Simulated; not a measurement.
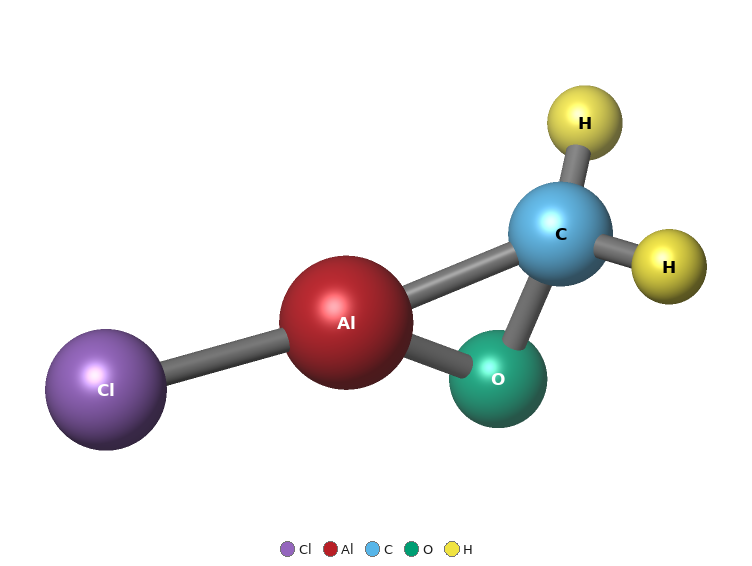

The picture shows the input geometry.

The calculation was set up as follows.

```yaml
crystal:
  periodic: [false, false, false]
  atoms:
    - {symbol: Cl, position_ang: [-2.120755, -2.149256, 0.446810]}
    - {symbol: Al, position_ang: [-0.682921, -0.707001, 0.103800]}
    - {symbol: C, position_ang: [0.624389, 0.630282, 0.108767]}
    - {symbol: O, position_ang: [0.141768, 0.030611, -1.178593]}
    - {symbol: H, position_ang: [1.681917, 0.437727, 0.288273]}
    - {symbol: H, position_ang: [0.397702, 1.693535, 0.184744]}
basis:
  gaussian: {orbitals: def2-SVP}
hamiltonian: {xc: {name: PBE}}
md: {timestep: 1 fs, n_steps: 50, ensemble: nve, temperature: 300, initial_velocities: maxwell_boltzmann, seed: 399}
```

Command:

```sh
dft run in.yaml --threads 2 --pin off --events-out ev --progress --plain --max-ram 4352MiB
```

Result (its end):

```
mean field -22216.08054037 eV, -816.4259012583 hartree, gradient 2.5e-5 eV, S^2 0.000000; 1 other end points of the search recorded, 0 dependent functions left out
the calculation of the forces begins
reference -22216.08057447 eV, -816.4259025116 hartree; 23, 23 occupied and 51, 51 virtual orbitals, 805 factors
md step    50: t =    50.00 fs  T =   106.7 K  F+E_penalty+E_count = -22216.08054037 eV  E_kin = 0.055162 eV  conserved = -22216.02537803 eV  (28 SCF iters)
Total energy: -22216.08057447 eV, -816.4259025116 hartree
Atom 0 at    -2.176527    -2.147766     0.411473 Å, force     0.022882    -0.117023     0.027214 eV/Å
Atom 1 at    -0.601903    -0.790757     0.211168 Å, force     0.928613     1.541728    -0.870807 eV/Å
Atom 2 at     0.638293     0.758632     0.016306 Å, force    -0.516863     0.010829    -0.105474 eV/Å
Atom 3 at     0.117022     0.047841    -1.201101 Å, force    -0.159790    -0.117158     1.185931 eV/Å
Atom 4 at     1.739783     0.641674     0.195518 Å, force    -0.353233    -0.078586    -0.089102 eV/Å
Atom 5 at     0.359735     1.876260     0.105250 Å, force     0.078392    -1.239791    -0.147762 eV/Å
Dipole moment:     0.025743    -0.101250     0.369444 e Å
```

The run converged.

Cost: the calculation behind this (6 atoms in its input) took 49 s of wall time on 2 threads of Arm Neoverse V1. The host was shared, so the time is rough. The program was a development build.
